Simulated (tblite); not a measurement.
Geometry relaxation, with input and output: As₃H₃ (charge −1) (part 2 of 2)

As₃H₃ (cyclo-(AsH)3), charge −1, multiplicity 2; GFN1-xTB, R-SCC (tblite 0.8.0). The run did not end well. The geometry comes from this level: GFN2-xTB. The settings of this run were made unusual or wrong on purpose.

Geometry of the input (Å):
```
As -0.2513  1.3868  0.1510
As 0.8965  -0.3690  -0.9788
As -1.0895  -0.8794  0.2314
H  0.6325  1.2635  1.3899
H  0.1191  -0.1272  -2.2757
H  -0.3074  -1.2748  1.4822
```

**Trajectory as extended XYZ, continued**
```
6
Properties=species:S:1:pos:R:3:forces:R:3 step=16 energy=-240.41825
As   -0.2446    1.4942    0.1652   -0.0451   0.0950  -0.0062
As    0.9194   -0.3730   -0.9901   -0.0807  -0.0031  -0.1853
As   -1.1583   -0.9650    0.2563   -0.0473  -0.0288  -0.0112
H     0.6894    1.3827    1.4143    0.0464   0.0267  -0.0077
H     0.1363   -0.1373   -2.3623    0.1159  -0.0310   0.2121
H    -0.3422   -1.4016    1.5166    0.0107  -0.0588  -0.0017
6
Properties=species:S:1:pos:R:3:forces:R:3 step=17 energy=-240.42181
As   -0.2449    1.5034    0.1635   -0.0306   0.0587  -0.0063
As    0.9171   -0.3692   -0.9766   -0.1632   0.0067  -0.1853
As   -1.1679   -0.9730    0.2574    0.0160   0.0005  -0.0305
H     0.7071    1.4148    1.4034    0.0307   0.0121  -0.0106
H     0.1385   -0.1380   -2.3557    0.1377  -0.0354   0.2312
H    -0.3499   -1.4380    1.5079    0.0093  -0.0426   0.0016
6
Properties=species:S:1:pos:R:3:forces:R:3 step=18 energy=-240.42669
As   -0.2452    1.5179    0.1610    0.0081   0.0349  -0.0028
As    0.9099   -0.3630   -0.9589   -0.2540   0.0104  -0.1136
As   -1.1817   -0.9852    0.2586    0.1039   0.0103  -0.0547
H     0.7345    1.4646    1.3872    0.0051  -0.0080  -0.0300
H     0.1445   -0.1398   -2.3433    0.1327  -0.0302   0.2109
H    -0.3620   -1.4945    1.4954    0.0042  -0.0174  -0.0098
6
Properties=species:S:1:pos:R:3:forces:R:3 step=19 energy=-240.43238
As   -0.2446    1.5383    0.1573    0.0636   0.0502   0.0198
As    0.8940   -0.3531   -0.9344   -0.3016  -0.0139   0.0203
As   -1.1990   -1.0025    0.2596    0.1971  -0.0140  -0.0662
H     0.7743    1.5375    1.3636   -0.0344  -0.0301  -0.0724
H     0.1554   -0.1430   -2.3237    0.0872  -0.0107   0.1431
H    -0.3800   -1.5772    1.4775   -0.0119   0.0184  -0.0447
6
Properties=species:S:1:pos:R:3:forces:R:3 step=20 energy=-240.45535
As   -0.2385    1.6093    0.1443    0.3529   0.2789   0.2232
As    0.8246   -0.3157   -0.8374   -0.3627  -0.1539   0.4797
As   -1.2536   -1.0643    0.2613    0.4927  -0.2819   0.0363
H     0.9186    1.8054    1.2718   -0.2506  -0.0766  -0.3298
H     0.1964   -0.1540   -2.2479   -0.0711   0.0539  -0.1241
H    -0.4476   -1.8807    1.4079   -0.1613   0.1796  -0.2853
6
Properties=species:S:1:pos:R:3:forces:R:3 step=21 energy=-240.45820
As   -0.2368    1.6220    0.1422    0.4014   0.3141   0.2770
As    0.8119   -0.3090   -0.8189   -0.3586  -0.1847   0.5288
As   -1.2626   -1.0756    0.2617    0.5485  -0.3218   0.0741
H     0.9441    1.8535    1.2548   -0.3045  -0.0908  -0.3830
H     0.2034   -0.1558   -2.2348   -0.0882   0.0597  -0.1582
H    -0.4600   -1.9349    1.3949   -0.1986   0.2235  -0.3386
6
Properties=species:S:1:pos:R:3:forces:R:3 step=22 energy=-240.46492
As   -0.2276    1.6596    0.1381    0.4707   0.4434   0.4253
As    0.7676   -0.2899   -0.7566   -0.1878  -0.2937   0.5907
As   -1.2829   -1.1105    0.2631    0.5668  -0.4258   0.2060
H     1.0178    1.9973    1.1965   -0.4471  -0.1564  -0.5028
H     0.2242   -0.1604   -2.1907   -0.1341   0.0731  -0.2583
H    -0.4992   -2.0960    1.3495   -0.2685   0.3595  -0.4610
6
Properties=species:S:1:pos:R:3:forces:R:3 step=23 energy=-240.51288
As   -0.2175    1.6632    0.1432    0.2754   0.5479   0.3406
As    0.7489   -0.2922   -0.7350    0.1361  -0.2976   0.4954
As   -1.2656   -1.1151    0.2625    0.2110  -0.4395   0.2022
H     1.0151    2.0030    1.1734   -0.2955  -0.1276  -0.3725
H     0.2249   -0.1583   -2.1730   -0.1607   0.0566  -0.3055
H    -0.5058   -2.1006    1.3290   -0.1663   0.2602  -0.3601
6
Properties=species:S:1:pos:R:3:forces:R:3 step=24 energy=-240.54729
As   -0.2058    1.6845    0.1497    0.1134   0.4950   0.2229
As    0.7281   -0.2963   -0.6832    0.3917  -0.1675   0.2729
As   -1.2543   -1.1326    0.2627   -0.1831  -0.4023   0.2150
H     1.0290    2.0400    1.1209   -0.1410  -0.0697  -0.1956
H     0.2241   -0.1543   -2.1322   -0.1195   0.0151  -0.3105
H    -0.5210   -2.1413    1.2820   -0.0616   0.1294  -0.2047
6
Properties=species:S:1:pos:R:3:forces:R:3 step=25 energy=-240.58139
As   -0.1965    1.7170    0.1559    0.0418   0.3046   0.1236
As    0.7167   -0.2994   -0.6278    0.3504   0.0168   0.0573
As   -1.2575   -1.1586    0.2661   -0.3207  -0.3096   0.2035
H     1.0532    2.0936    1.0669   -0.0413  -0.0294  -0.0685
H     0.2233   -0.1512   -2.0951   -0.0223  -0.0368  -0.2163
H    -0.5391   -2.2014    1.2341   -0.0080   0.0546  -0.0995
6
Properties=species:S:1:pos:R:3:forces:R:3 step=26 energy=-240.59520
As   -0.1895    1.7488    0.1615    0.0521   0.0885   0.0675
As    0.7118   -0.2992   -0.5898    0.1425   0.1455  -0.0464
As   -1.2692   -1.1852    0.2722   -0.2332  -0.1901   0.1609
H     1.0767    2.1442    1.0307   -0.0189  -0.0214  -0.0258
H     0.2254   -0.1511   -2.0772    0.0532  -0.0656  -0.0930
H    -0.5552   -2.2575    1.2026    0.0044   0.0430  -0.0632
6
Properties=species:S:1:pos:R:3:forces:R:3 step=27 energy=-240.59956
As   -0.1854    1.7640    0.1658    0.0402  -0.0390   0.0101
As    0.7123   -0.2976   -0.5819   -0.0290   0.1824  -0.0398
As   -1.2765   -1.1995    0.2777   -0.1265  -0.0792   0.0811
H     1.0830    2.1603    1.0231    0.0142  -0.0195  -0.0032
H     0.2279   -0.1528   -2.0808    0.0738  -0.0677  -0.0100
H    -0.5613   -2.2744    1.1960    0.0272   0.0229  -0.0382
6
Properties=species:S:1:pos:R:3:forces:R:3 step=28 energy=-240.60066
As   -0.1808    1.7770    0.1679    0.0435  -0.0404   0.0339
As    0.7036   -0.2913   -0.5714   -0.0370   0.1397  -0.0199
As   -1.2841   -1.2133    0.2820   -0.0700  -0.0550   0.0799
H     1.0975    2.1912    1.0132   -0.0231  -0.0565  -0.0422
H     0.2346   -0.1558   -2.0801    0.0642  -0.0578   0.0222
H    -0.5707   -2.3078    1.1883    0.0224   0.0698  -0.0740
6
Properties=species:S:1:pos:R:3:forces:R:3 step=29 energy=-240.60135
As   -0.1801    1.7744    0.1697   -0.0063  -0.0648  -0.0158
As    0.7072   -0.2899   -0.5809   -0.0985   0.1136   0.0244
As   -1.2844   -1.2130    0.2844   -0.0355   0.0186   0.0031
H     1.0891    2.1756    1.0214    0.0338  -0.0384  -0.0095
H     0.2348   -0.1573   -2.0891    0.0536  -0.0478   0.0309
H    -0.5667   -2.2897    1.1945    0.0529   0.0188  -0.0331
6
Properties=species:S:1:pos:R:3:forces:R:3 step=30 energy=-240.60215
As   -0.1802    1.7732    0.1695   -0.0125  -0.0481  -0.0112
As    0.7068   -0.2888   -0.5813   -0.0876   0.0946   0.0320
As   -1.2848   -1.2125    0.2845   -0.0362   0.0195   0.0008
H     1.0888    2.1740    1.0214    0.0338  -0.0374  -0.0097
H     0.2352   -0.1577   -2.0883    0.0491  -0.0440   0.0179
H    -0.5658   -2.2882    1.1942    0.0534   0.0154  -0.0298
```

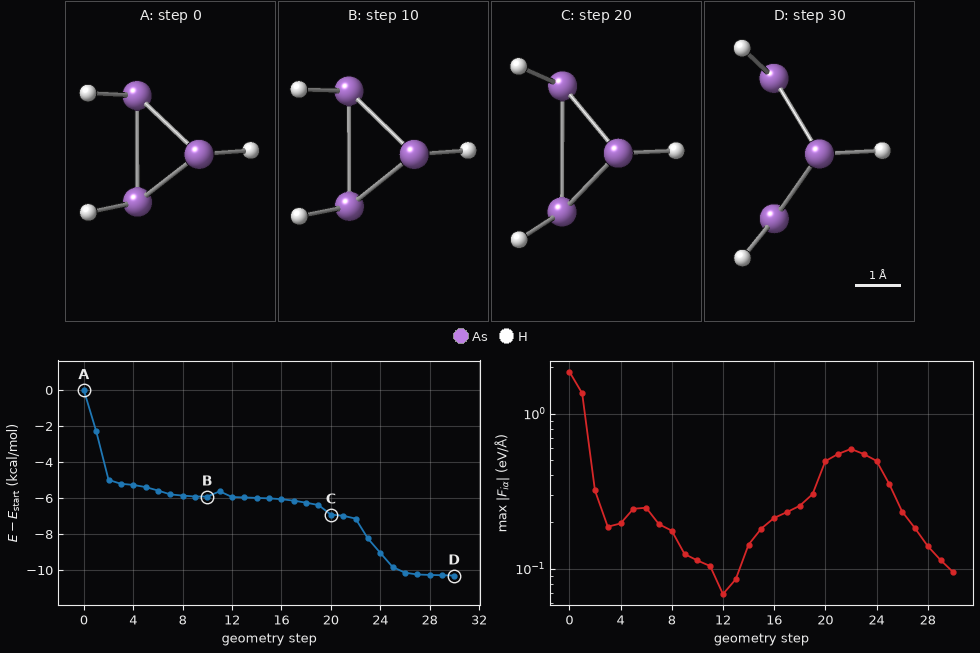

Figure 1. Frames of the relaxation (ball-and-stick view, seen at a tilt) above the curves, on which the letters mark them (steps are counted from 0).

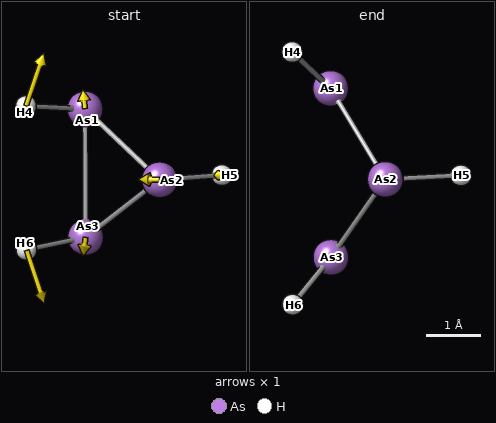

Figure 2. Before (left) and after (right) the relaxation, at one scale (ball-and-stick view, seen at a tilt). The yellow arrows give the displacements, at true length. The relaxation stopped without meeting its thresholds, so the last structure isn't shown to be converged. The largest moves after the best rigid fit, 1.09 Å, are those of H4 and H6. By element the largest moves are H 1.09 Å, As 0.45 Å. Among the contacts that change: As1–As3 2.418 → 3.185 Å, As1–H4 1.527 → 1.580 Å, As2–As3 2.381 → 2.360 Å, As1–As2 2.383 → 2.367 Å. Bonds break: As1–As3 (2.42 → 3.19 Å). Among the angles that change: As1–As2–As3 61.0° → 84.7°, As1–As2–H5 92.3° → 96.8°, As2–As1–H4 92.7° → 95.2°. After 30 geometry steps the energy has fallen by 10.3 kcal/mol. The largest force component goes from 1.9 to 0.095 eV/Å. (Atoms are counted from 1 in the order of the input.)

**Outcome**

| quantity | value |
| --- | --- |
| outcome | not converged |
| total energy | −8.841969 hartree |
| basis functions | 33 |
| largest force | 0.133 eV/Å |
| wall time | 0.56 s |
| peak memory | 0.11 GiB |

**Diagnosis**

Some settings of this run were drawn to be unusual or wrong. The run did not converge. Its last values aren't those of a finished run.

Hardware: one thread of Intel Xeon 6975P-C (Granite Rapids). The host was shared with other jobs.
